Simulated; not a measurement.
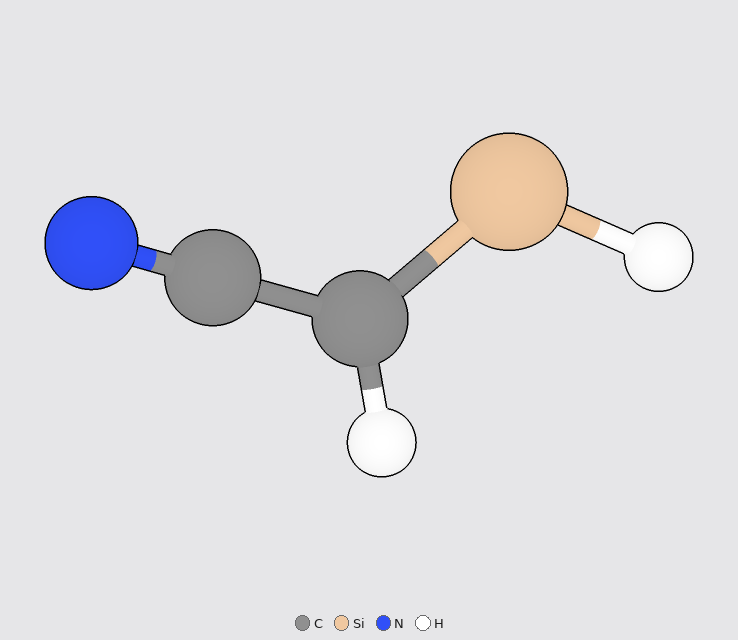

Figure made from data computed with an electronic-structure code.

Ball-and-stick drawing of a structure.

The species is neutral and a spin doublet.

Describe the molecule.

The molecule is C₂H₂NSi. This geometry has Cs symmetry. It is an open-shell species. All atoms lie on one plane. Coordination: 1 C trigonal planar; 1 Si bent; 1 C linear.

Run time: the PBE0-D4/def2-TZVP run behind this (6 atoms in its input) took 42 s (wall time) on 2 threads of Arm Neoverse V1. The host was shared, so the time is rough. The program was a development build.
